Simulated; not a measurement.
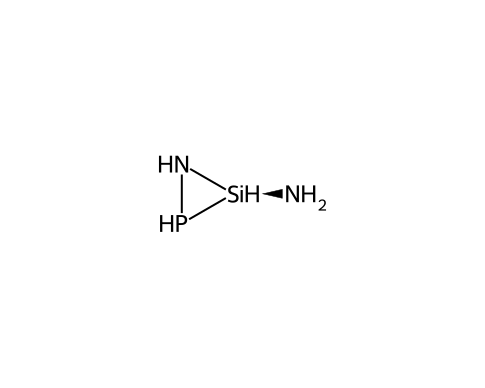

The picture comes from a calculation with the program.

Q: Transcribe the drawing into SMILES.

A: N[Si@@H]1NP1

Q: Give the formula, hydrogens included.

A: H5N2PSi.

Q: An optimisation with PBE-D4/def2-SVP gave a structure of which point group?

A: C1.

Time and hardware: the run behind this (9 atoms in its input) took 40 s (wall time) on 2 threads of Arm Neoverse V1. The host was shared, and the program was a development build.
